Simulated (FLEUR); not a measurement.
# Magnetic state of Ag/2 ML Fe on Ag(111), hcp site, 3 substrate layers from several starts, part 2 of 3

Does Ag/2 ML Fe on Ag(111), hcp site, 3 substrate layers prefer parallel or opposed moments?

FLEUR MaX-R8.1; PBE; all-electron FLAPW film, Dirac cores, scalar-relativistic bands.

So far, largest spin moment in the muffin-tin sphere (μB): step 2 (order 1, typed as ferro ++) 2.82.

### Step 3. Order 2, typed as antiferro +-

Another pattern of signs weighs the neighbour shells otherwise.

inp.xml reads:

```
<?xml version="1.0" encoding="UTF-8" standalone="no"?>
<fleurInput fleurInputVersion="0.39">
   <comment>
      FeAg2
   </comment>
   <calculationSetup>
      <cutoffs Kmax="3.63" Gmax="10.9" GmaxXC="10.9" numbands="0"/>
      <scfLoop itmax="120" minDistance="0.00002" maxIterBroyd="15" imix="Anderson" alpha="0.03" precondParam="0.0" spinf="2.0" sdNocoIR="T"/>
      <coreElectrons ctail="T" frcor="F" kcrel="0" coretail_lmax="0"/>
      <xcFunctional name="pbe" relativisticCorrections="F"/>
      <magnetism jspins="2"/>
      <soc l_soc="F" theta="0.0" phi="0.0" spav="F"/>
      <expertModes spex="0" secvar="F"/>
      <geometryOptimization l_f="F" forcealpha="1.0" forcemix="BFGS" epsdisp="0.00001" epsforce="0.00001"/>
      <ldaU l_linMix="F" mixParam="0.05" spinf="1.0"/>
   </calculationSetup>
   <cell>
      <bzIntegration valenceElectrons="100.0" mode="hist" fermiSmearingEnergy="0.00293995">
         <kPointListSelection listName="default-1"/>
         <xi:include xmlns:xi="http://www.w3.org/2001/XInclude" href="kpts.xml"> </xi:include>
      </bzIntegration>
      <xi:include xmlns:xi="http://www.w3.org/2001/XInclude" href="sym.xml"> </xi:include>
      <filmLattice scale="1.0" dVac="26.51" dTilda="29.01">
         <bravaisMatrixFilm>
            <row-1>    5.4592016751835271    -0.0000005234163420</row-1>
            <row-2>   -2.7296003842937093     4.7278075968099076</row-2>
         </bravaisMatrixFilm>
         <vacuumEnergyParameters vacuum="1" spinUp="-.25" spinDown="-.25"/>
         <vacuumEnergyParameters vacuum="2" spinUp="-.25" spinDown="-.25"/>
      </filmLattice>
   </cell>
   <atomSpecies>
      <species name="Silver (Ag)" element="Ag" atomicNumber="47">
         <mtSphere radius="2.59" gridPoints="857" logIncrement="0.015"/>
         <atomicCutoffs lmax="10" lnonsphr="8"/>
         <electronConfig flipSpins="F">
            <coreConfig>(1s1/2) (2s1/2) (2p1/2) (2p3/2) (3s1/2) (3p1/2) (3p3/2) (4s1/2) (3d3/2) (3d5/2)</coreConfig>
            <valenceConfig>(4p1/2) (4p3/2) (5s1/2) (4d3/2) (4d5/2)</valenceConfig>
            <stateOccupation state="(5s1/2)" spinUp="0.500000" spinDown="0.500000"/>
         </electronConfig>
         <energyParameters s="5" p="5" d="4" f="4"/>
         <lo type="SCLO" l="1" n="4" eDeriv="0"/>
      </species>
      <species name="Iron (Fe) 2.801" element="Fe" atomicNumber="26">
         <mtSphere radius="2.26" gridPoints="747" logIncrement="0.016"/>
         <atomicCutoffs lmax="8" lnonsphr="6"/>
         <electronConfig flipSpins="F">
            <coreConfig>(1s1/2) (2s1/2) (2p1/2) (2p3/2)</coreConfig>
            <valenceConfig>(3s1/2) (3p1/2) (3p3/2) (4s1/2) (3d3/2) (3d5/2)</valenceConfig>
            <stateOccupation state="(3d3/2)" spinUp="1.4005" spinDown="0.9995"/>
            <stateOccupation state="(3d5/2)" spinUp="3.0" spinDown="0.6"/>
         </electronConfig>
         <energyParameters s="4" p="4" d="3" f="4"/>
         <lo type="SCLO" l="0" n="3" eDeriv="0"/>
         <lo type="SCLO" l="1" n="3" eDeriv="0"/>
      </species>
      <species name="Iron (Fe) -2.801" element="Fe" atomicNumber="26">
         <mtSphere radius="2.26" gridPoints="747" logIncrement="0.016"/>
         <atomicCutoffs lmax="8" lnonsphr="6"/>
         <electronConfig flipSpins="F">
            <coreConfig>(1s1/2) (2s1/2) (2p1/2) (2p3/2)</coreConfig>
            <valenceConfig>(3s1/2) (3p1/2) (3p3/2) (4s1/2) (3d3/2) (3d5/2)</valenceConfig>
            <stateOccupation state="(3d3/2)" spinUp="0.9995" spinDown="1.4005"/>
            <stateOccupation state="(3d5/2)" spinUp="0.6" spinDown="3.0"/>
         </electronConfig>
         <energyParameters s="4" p="4" d="3" f="4"/>
         <lo type="SCLO" l="0" n="3" eDeriv="0"/>
         <lo type="SCLO" l="1" n="3" eDeriv="0"/>
      </species>
   </atomSpecies>
   <atomGroups>
      <atomGroup species="Silver (Ag)">
         <filmPos label="                   1">.0000000000 .0000000000 -10.2652973733</filmPos>
         <force calculate="T" relaxXYZ="TTT"/>
      </atomGroup>
      <atomGroup species="Silver (Ag)">
         <filmPos label="                   2">-1.000/3.000 1.000/3.000 -5.8078958055</filmPos>
         <force calculate="T" relaxXYZ="TTT"/>
      </atomGroup>
      <atomGroup species="Silver (Ag)">
         <filmPos label="                   3">1.000/3.000 -1.000/3.000 -1.3504942377</filmPos>
         <force calculate="T" relaxXYZ="TTT"/>
      </atomGroup>
      <atomGroup species="Iron (Fe) 2.801">
         <filmPos label="                   4">-1.000/3.000 1.000/3.000 2.6725144824</filmPos>
         <force calculate="T" relaxXYZ="TTT"/>
      </atomGroup>
      <atomGroup species="Iron (Fe) -2.801">
         <filmPos label="                   5">1.000/3.000 -1.000/3.000 6.2423356399</filmPos>
         <force calculate="T" relaxXYZ="TTT"/>
      </atomGroup>
      <atomGroup species="Silver (Ag)">
         <filmPos label="                   6">-1.000/3.000 1.000/3.000 10.2652973733</filmPos>
         <force calculate="T" relaxXYZ="TTT"/>
      </atomGroup>
   </atomGroups>
   <output dos="F" band="F" slice="F">
      <bandDOS minEnergy="-.5*Htr" maxEnergy="0.5*Htr" sigma="0.015" storeEVData="T"/>
      <plotting iplot="0" polar="F">
         <plot TwoD="T" vec1="  1.0  0.0  0.0" vec2="  0.0  1.0  0.0" vec3="  0.0  0.0  1.0" zero="  0.0  0.0 -0.5" file="plot"/>
      </plotting>
      <moessbauerParams electricFieldGradient="F" isomerShift="F" coreHyperfine="F" valenceHyperfine="F"/>
   </output>
</fleurInput>
```

crystal.txt reads:

```
FeAg2
&input film=T cartesian=F /
2.88888511627  -0.00000027698  0.00000000000
-1.44444231826  2.50184803780  0.00000000000
0.00000000000  0.00000000000  1.00000000000
1.8897261246
1.0 1.0 1.0

6
47 0.00000000000  0.00000000000  -10.26529737325
47 0.66666666667  0.33333333333  -5.80789580548
47 0.33333333333  0.66666666667  -1.35049423771
26 0.66666666667  0.33333333333  2.67251448238 : 2.801
26 0.33333333333  0.66666666667  6.24233563993 : -2.801
47 0.66666666667  0.33333333333  10.26529737325

&kpt div1=12 div2=12 div3=1 gamma=T /
```

Run with:

```console
$ OMP_NUM_THREADS=1 inpgen -f crystal.txt > inpgen.log  # inp.xml is then edited as shown
$ OMP_NUM_THREADS=1 mpirun -n 4 fleur_MPI > fleur.log
```

Log:

```text
[banner, memory and clock lines left out]
Welcome to FLEUR        (www.flapw.de)
      MaX-Release 8.1          (www.max-centre.eu)

 ========== k-point set info ==========
 Selected k-point list: default-1
 k-point list type: mesh
 0 x 0 x 0
 Number of k points: 20

 ------------Calculation Setup---------------------------
 Number of PE/node        :            4
 Number of OMP-threads    :            1
 k-points in parallel     :            4
 pe's per k-point         :            1
 No of k-point loops      :            5
 Eigenvalue solver        :       lapack
 Number of basis functions:          655
 Approximate size of matrices (H+S) per k-point:         0.013 GB
 Iteration:     1   Distance:      62.45466780 me/bohr^3
 Iteration:     2   Distance:     111.28068942 me/bohr^3
 Iteration:     3   Distance:      74.31633465 me/bohr^3
 Iteration:     4   Distance:      49.80366283 me/bohr^3
 Iteration:     5   Distance:      36.77844532 me/bohr^3
 Iteration:     6   Distance:      15.80733428 me/bohr^3
 Iteration:     7   Distance:      29.12435322 me/bohr^3
 Iteration:     8   Distance:      29.46904532 me/bohr^3
 Iteration:     9   Distance:      11.46236751 me/bohr^3
 Iteration:    10   Distance:       7.64772341 me/bohr^3
[... 45 iterations left out ...]
 Iteration:    56   Distance:       0.00006763 me/bohr^3
 Iteration:    57   Distance:       0.00003973 me/bohr^3
 Iteration:    58   Distance:       0.00004447 me/bohr^3
 Iteration:    59   Distance:       0.00002640 me/bohr^3
 Iteration:    60   Distance:       0.00004499 me/bohr^3
 Iteration:    61   Distance:       0.00003263 me/bohr^3
 Iteration:    62   Distance:       0.00002203 me/bohr^3
 Iteration:    63   Distance:       0.00002619 me/bohr^3
 Iteration:    64   Distance:       0.00002520 me/bohr^3
 Iteration:    65   Distance:       0.00000357 me/bohr^3

 ********************************************************************
 Run finished successfully
 Stop message:
   all done
 ********************************************************************

--- out.xml (last complete iteration) ---
<iteration numberForCurrentRun="   65" overallNumber="   65">
         [... left out ...]
         <bandgap value="0.0052590100" units="eV"/>
         <sumValenceSingleParticleEnergies value="-108.5156713763" units="Htr"/>
         <FermiEnergy value="-0.1491547986" units="Htr"/>
         <valenceDensity>
            <mtCharges spin="1">
               <mtCharge atomType="1" total="7.9586395" s="0.2234187" p="3.1155957" d="4.6066233" f="0.0095763"/>
               <mtCharge atomType="2" total="7.9929803" s="0.2193109" p="3.1520363" d="4.6039720" f="0.0131118"/>
               <mtCharge atomType="3" total="8.0313463" s="0.2338140" p="3.1720982" d="4.6050455" f="0.0150376"/>
               <mtCharge atomType="4" total="8.5831473" s="1.1734243" p="3.1271783" d="4.2748510" f="0.0060481"/>
               <mtCharge atomType="5" total="5.9698507" s="1.1539957" p="3.1170559" d="1.6899212" f="0.0069079"/>
               <mtCharge atomType="6" total="7.9753837" s="0.2460540" p="3.1354746" d="4.5803174" f="0.0101577"/>
            </mtCharges>
            <mtCharges spin="2">
               <mtCharge atomType="1" total="7.9579450" s="0.2242317" p="3.1131281" d="4.6076162" f="0.0095467"/>
               <mtCharge atomType="2" total="7.9962914" s="0.2225384" p="3.1515363" d="4.6045791" f="0.0131023"/>
               <mtCharge atomType="3" total="8.0146512" s="0.2423170" p="3.1875309" d="4.5662955" f="0.0139313"/>
               <mtCharge atomType="4" total="5.9913004" s="1.1546852" p="3.1195667" d="1.7081723" f="0.0069205"/>
               <mtCharge atomType="5" total="8.6026118" s="1.1747208" p="3.1260928" d="4.2940700" f="0.0060660"/>
               <mtCharge atomType="6" total="8.0025149" s="0.2399769" p="3.1339785" d="4.6126274" f="0.0116971"/>
            </mtCharges>
            <spinDependentCharge spin="1" total="49.9585952" interstitial="3.3734666" mtSpheres="46.5113478" vacuum1="0.0341441" vacuum2="0.0396367"/>
            <spinDependentCharge spin="2" total="50.0414051" interstitial="3.3962313" mtSpheres="46.5653145" vacuum1="0.0415180" vacuum2="0.0383412"/>
            <totalCharge value="100.0000002429"/>
         </valenceDensity>
         [... left out ...]
         <magneticMomentsInMTSpheres units="muBohr">
            <globalMagMoment atomType="1" vec="0.00000   0.00000   0.00069"/>
            <localMagMoment atomType="1" vec="0.00000   0.00000   0.00069"/>
            <globalMagMoment atomType="2" vec="0.00000   0.00000  -0.00331"/>
            <localMagMoment atomType="2" vec="0.00000   0.00000  -0.00331"/>
            <globalMagMoment atomType="3" vec="0.00000   0.00000   0.01670"/>
            <localMagMoment atomType="3" vec="0.00000   0.00000   0.01670"/>
            <globalMagMoment atomType="4" vec="0.00000   0.00000   2.59185"/>
            <localMagMoment atomType="4" vec="0.00000   0.00000   2.59185"/>
            <globalMagMoment atomType="5" vec="0.00000   0.00000  -2.63276"/>
            <localMagMoment atomType="5" vec="0.00000   0.00000  -2.63276"/>
            <globalMagMoment atomType="6" vec="0.00000   0.00000  -0.02713"/>
            <localMagMoment atomType="6" vec="0.00000   0.00000  -0.02713"/>
         </magneticMomentsInMTSpheres>
         [... left out ...]
         <totalEnergy value="   -23814.7469924138" units="Htr">
            <sumOfEigenvalues value="   -14305.8658826421">
               <coreElectrons value="-14197.3502112659"/>
               <valenceElectrons value="-108.5156713763"/>
            </sumOfEigenvalues>
            <densityCoulombPotentialIntegral value="-38216.9175049591"/>
            <densityEffectivePotentialIntegral value="-39142.0796441914"/>
            <chargeDenXCDenIntegral value="-709.7567822476"/>
            <FockExchangeEnergyValence value="0.0000000000"/>
            <FockExchangeEnergyCore value="0.0000000000"/>
         [... left out ...]
            <tkbTimesEntropy value="0.0040936790"/>
            <freeEnergy value="-23814.7510860928"/>
            <extrapolationTo0K value="-23814.7490392533"/>
         </totalEnergy>
         <densityConvergence units="me/bohr^3">
            <chargeDensity spin="1" distance="0.0000020331"/>
            <chargeDensity spin="2" distance="0.0000019422"/>
            <overallChargeDensity distance="0.0000035730"/>
            <spinDensity distance="0.0000017450"/>
         </densityConvergence>
      </iteration>
```

Run time: 6.9 min. Hardware: 4 MPI ranks of Arm Neoverse V1, shared host; peak memory 0.59 GiB; 28 min of CPU time.

Spin moment in the muffin-tin sphere by atom:

| atom | spin moment in the muffin-tin sphere (μB) |
| --- | --- |
| Ag1 | 0.00 |
| Ag2 | 0.00 |
| Ag3 | 0.02 |
| Fe4 | 2.59 |
| Fe5 | -2.63 |
| Ag6 | -0.03 |

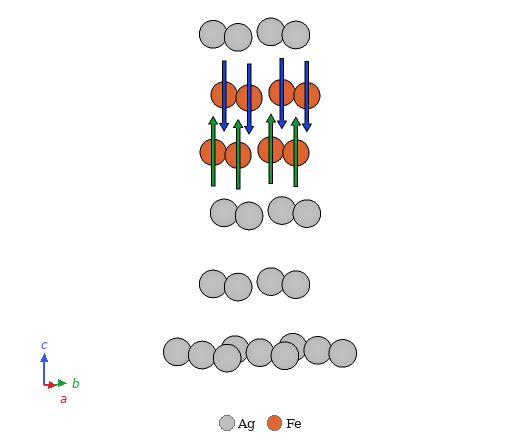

Spin moment in the muffin-tin sphere as arrows, the longest 2.63 μB. Up and down stand for the sign. Arrows give size and sign along the axis of quantisation, drawn up and down the page. The two directions have two colours. 2×2×1 cells are drawn. Some periodic images of atoms are drawn too.

Numbers from this step:

* free energy: -648032.3902 eV
* program's band gap on this mesh (in a metal only a level spacing): 0.005259 eV
* magnetization: -0.0828 μB
* final state: antiferromagnetic

It lies 170 meV a seeded atom over the first start, and its largest moment is 2.63 μB against 2.82 μB.

### Step 4. Run 3 (no spin polarisation)

Without spin polarisation no moment can form, so the difference from the other runs is what forming moments gains.

Changes to inp.xml since step 3:

```diff
@@ -10,3 +10,3 @@
       <xcFunctional name="pbe" relativisticCorrections="F"/>
-      <magnetism jspins="2"/>
+      <magnetism jspins="1"/>
       <soc l_soc="F" theta="0.0" phi="0.0" spav="F"/>
@@ -43,3 +43,3 @@
       </species>
-      <species name="Iron (Fe) 2.801" element="Fe" atomicNumber="26">
+      <species name="Iron (Fe)" element="Fe" atomicNumber="26">
          <mtSphere radius="2.26" gridPoints="747" logIncrement="0.016"/>
@@ -49,17 +49,4 @@
             <valenceConfig>(3s1/2) (3p1/2) (3p3/2) (4s1/2) (3d3/2) (3d5/2)</valenceConfig>
-            <stateOccupation state="(3d3/2)" spinUp="1.4005" spinDown="0.9995"/>
-            <stateOccupation state="(3d5/2)" spinUp="3.0" spinDown="0.6"/>
-         </electronConfig>
-         <energyParameters s="4" p="4" d="3" f="4"/>
-         <lo type="SCLO" l="0" n="3" eDeriv="0"/>
-         <lo type="SCLO" l="1" n="3" eDeriv="0"/>
-      </species>
-      <species name="Iron (Fe) -2.801" element="Fe" atomicNumber="26">
-         <mtSphere radius="2.26" gridPoints="747" logIncrement="0.016"/>
-         <atomicCutoffs lmax="8" lnonsphr="6"/>
-         <electronConfig flipSpins="F">
-            <coreConfig>(1s1/2) (2s1/2) (2p1/2) (2p3/2)</coreConfig>
-            <valenceConfig>(3s1/2) (3p1/2) (3p3/2) (4s1/2) (3d3/2) (3d5/2)</valenceConfig>
-            <stateOccupation state="(3d3/2)" spinUp="0.9995" spinDown="1.4005"/>
-            <stateOccupation state="(3d5/2)" spinUp="0.6" spinDown="3.0"/>
+            <stateOccupation state="(3d3/2)" spinUp="1.200000" spinDown="1.200000"/>
+            <stateOccupation state="(3d5/2)" spinUp="1.800000" spinDown="1.800000"/>
          </electronConfig>
@@ -83,3 +70,3 @@
       </atomGroup>
-      <atomGroup species="Iron (Fe) 2.801">
+      <atomGroup species="Iron (Fe)">
          <filmPos label="                   4">-1.000/3.000 1.000/3.000 2.6725144824</filmPos>
@@ -87,3 +74,3 @@
       </atomGroup>
-      <atomGroup species="Iron (Fe) -2.801">
+      <atomGroup species="Iron (Fe)">
          <filmPos label="                   5">1.000/3.000 -1.000/3.000 6.2423356399</filmPos>
```

Changes to crystal.txt since step 3:

```diff
@@ -12,4 +12,4 @@
 47 0.33333333333  0.66666666667  -1.35049423771
-26 0.66666666667  0.33333333333  2.67251448238 : 2.801
-26 0.33333333333  0.66666666667  6.24233563993 : -2.801
+26 0.66666666667  0.33333333333  2.67251448238
+26 0.33333333333  0.66666666667  6.24233563993
 47 0.66666666667  0.33333333333  10.26529737325
```

Log:

```text
[banner, memory and clock lines left out]
Welcome to FLEUR        (www.flapw.de)
      MaX-Release 8.1          (www.max-centre.eu)

 ========== k-point set info ==========
 Selected k-point list: default-1
 k-point list type: mesh
 0 x 0 x 0
 Number of k points: 20

 [... set-up left out ...]
 Iteration:     1   Distance:      65.83269828 me/bohr^3
 Iteration:     2   Distance:     113.72487601 me/bohr^3
 Iteration:     3   Distance:      65.08741450 me/bohr^3
 Iteration:     4   Distance:      61.15391535 me/bohr^3
 Iteration:     5   Distance:      31.62366237 me/bohr^3
[...]
<FermiEnergy value="-0.1569068596" units="Htr"/>
         [... left out ...]
         <totalEnergy value="   -23814.7132464653" units="Htr">
            <sumOfEigenvalues value="   -14306.4082822302">
               <coreElectrons value="-14197.9473557713"/>
               <valenceElectrons value="-108.4609264589"/>
            </sumOfEigenvalues>
         [... left out ...]
            <freeEnergy value="-23814.7193951838"/>
            <extrapolationTo0K value="-23814.7163208246"/>
         </totalEnergy>
         <densityConvergence units="me/bohr^3">
            <chargeDensity spin="1" distance="0.0000194662"/>
         </densityConvergence>
      </iteration>
```

It took 2.9 min on 4 MPI ranks; peak memory 0.4 GiB.

Numbers from this step:

```
free energy                                                       : -648031.5278 eV
program's band gap on this mesh (in a metal only a level spacing) : 0.01606 eV
final state                                                       : non-magnetic (no spin polarisation)
```

It lies 602 meV a seeded atom over the first start.

### Step 5. Ranking

Free energies are divided by the number of seeded atoms.

Orders:

| start | final state | typed order kept | energy over the lowest (meV a seeded atom) | largest sphere moment (μB) | net moment (μB a primitive cell) | mesh matched | CPU time (s) |
| --- | --- | --- | --- | --- | --- | --- | --- |
| ferro ++ | ferromagnetic | yes | 0 | 2.82 | 5.606 | yes | 1326 |
| antiferro +- | antiferromagnetic | yes | 170.4 | 2.633 | 0.08281 | yes | 1661 |
| no spin polarisation | non-magnetic | - | 601.6 | 0 | 0 | yes | 690.6 |

(Continued in part 3 of 3.)

[Logs and program files are shortened in this print: banners, set-up blocks, solver, clock and traceback lines can be left out without a mark of their own.]

[Logs are printed without paths, hosts, clocks, repeated set-up lines and the standing remarks that a program may print on its own settings, such as how far it seeks lower states.]

[Hosts, paths, dates, database ids (printed as entryN), source tags and the programs' standing remarks are cut or masked in the printed files.]

[Where a cell is said to come from a database of computed structures, the database is the Materials Project.]
